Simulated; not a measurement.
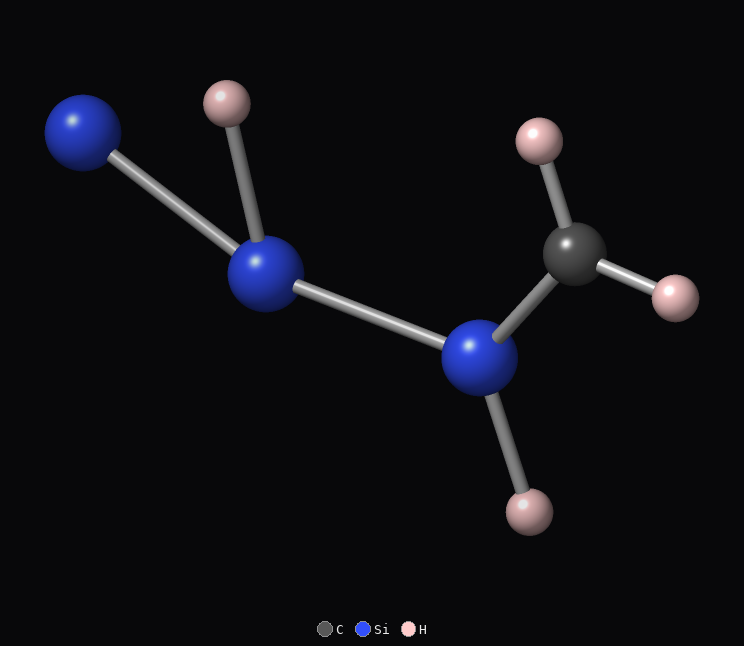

The picture shows a molecular structure as a ball-and-stick model. Every bond is drawn as one stick, whatever its order.

The computed structure is the end point of a PBE0-D4/def2-TZVP optimisation. No frequency run is at hand to confirm it as a minimum.

Description:

The molecule is CH₄Si₃. This geometry has Cs symmetry. All atoms lie on one plane. Coordination, clear cases only: 1 C trigonal planar; 1 Si trigonal planar.

More results for the same structure follow; atom numbers are the same in all pictures, views and colours differ.

### Shape

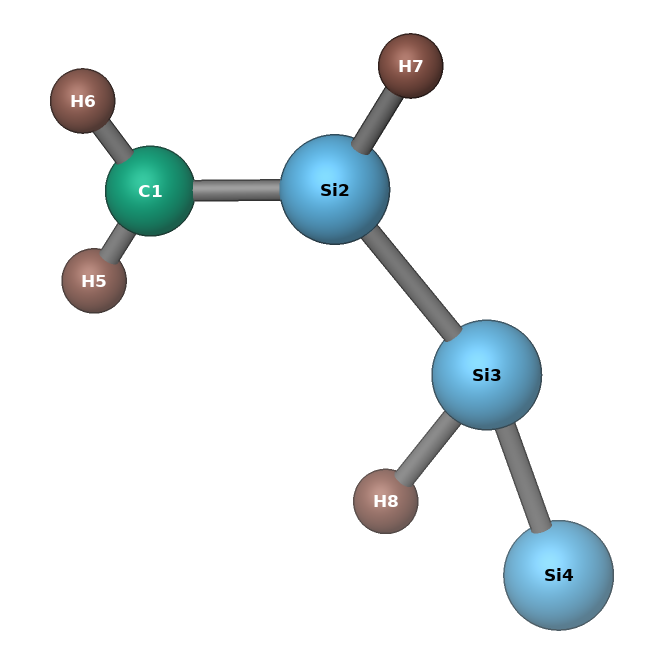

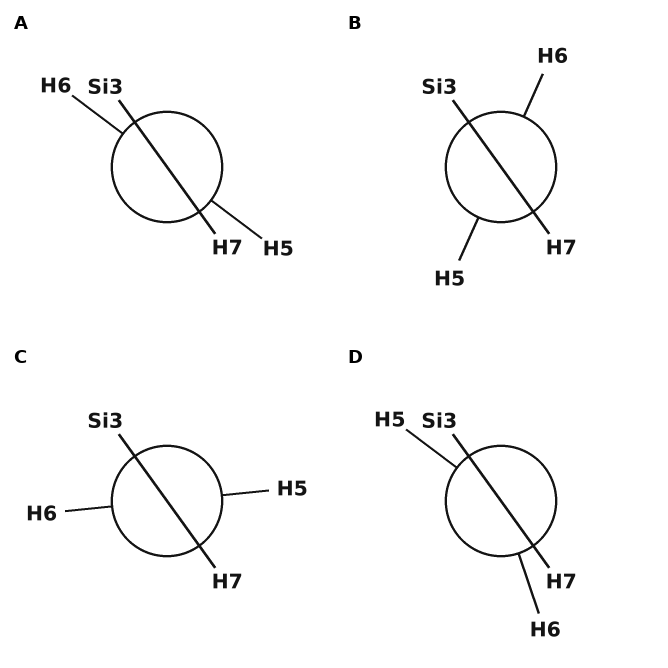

Atoms fade into the background with distance from the viewer. Bonds that would overlap in a projection are set slightly apart. No frequency run is at hand to confirm it as a minimum.

Which Newman projection shows the view along Si2–C1, with Si2 in front?

D. The torsion angle Si3–Si2–C1–H5 is 0°, synperiplanar (eclipsed).

### Dipole moment

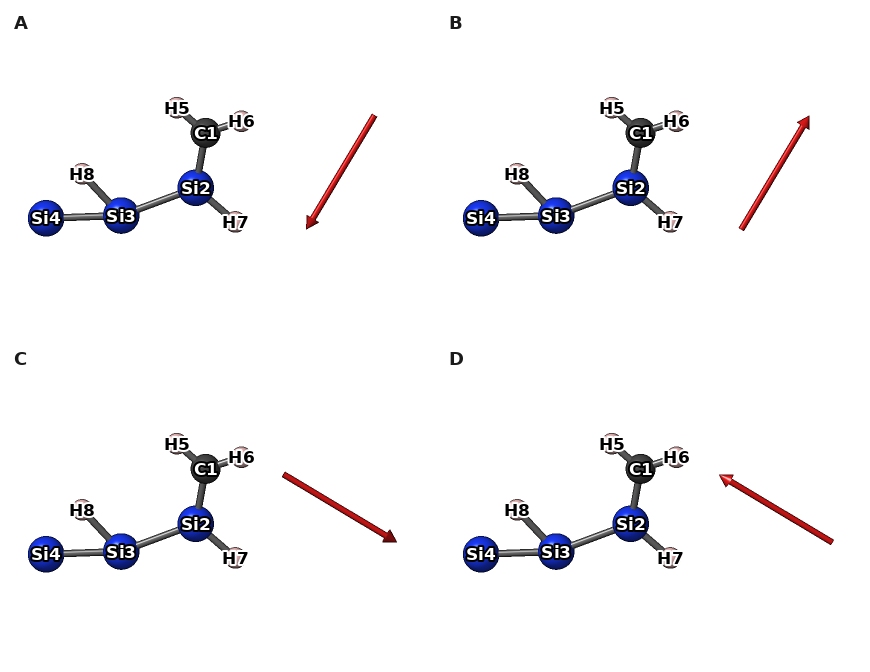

The same molecule four times, each with an arrow. No frequency run is at hand to confirm it as a minimum. Method: RKS PBE0-D4/def2-TZVP.

Which arrow points along the dipole moment, from the negative to the positive end?

C. The dipole moment is 0.87 D; it points from the side of Si4, H8 to the side of H7 (the outermost atoms at the two ends).

### Electronic properties

No frequency run is at hand to confirm it as a minimum. Level of theory: RKS PBE0-D4/def2-TZVPP.

Estimate the dispersion correction.

−20.1 kJ/mol.

Estimate the HOMO energy (Kohn–Sham orbital).

−5.97 eV.

Give the HOMO–LUMO gap at this level.

3.45 eV.

### Charges

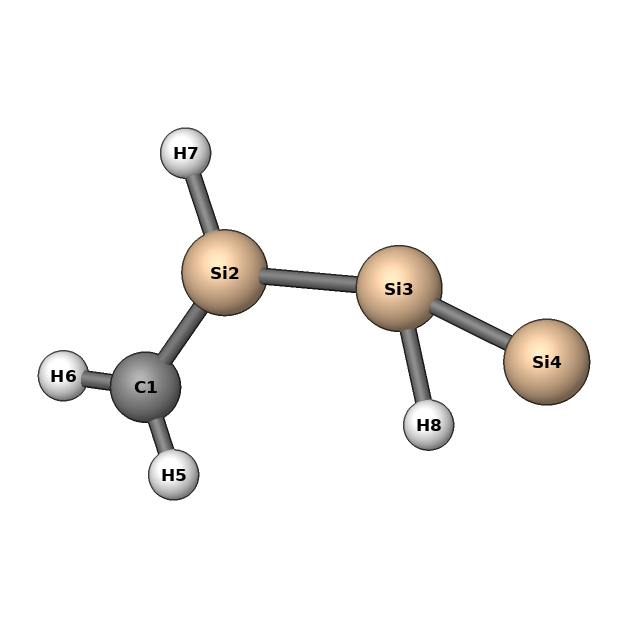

The questions are on Mulliken charges. No frequency run is at hand to confirm it as a minimum. Method: RKS PBE0-D4/def2-TZVP.

List the Mulliken charges.

```json
{"atom": "C1", "value (e)": "−0.46"}
{"atom": "Si2", "value (e)": "0.12"}
{"atom": "Si3", "value (e)": "−0.03"}
{"atom": "Si4", "value (e)": "−0.05"}
{"atom": "H5", "value (e)": "0.15"}
{"atom": "H6", "value (e)": "0.16"}
{"atom": "H7", "value (e)": "0.02"}
{"atom": "H8", "value (e)": "0.08"}
```

Mulliken values depend strongly on the basis set and can even reverse the polarity of a bond.

Wall times with 8 atoms in the input: PBE0-D4/def2-TZVPP, 7 s; PBE0-D4/def2-TZVP, 78 s. They ran on 2 threads of Intel Xeon Platinum 8259CL. Launch command: `dft run in.yaml --threads 2 --pin off --events-out ev --progress --plain --max-ram 4352MiB`. The times give a sense of scale, and aren't a controlled comparison. The hosts were shared, and the program was a development build.
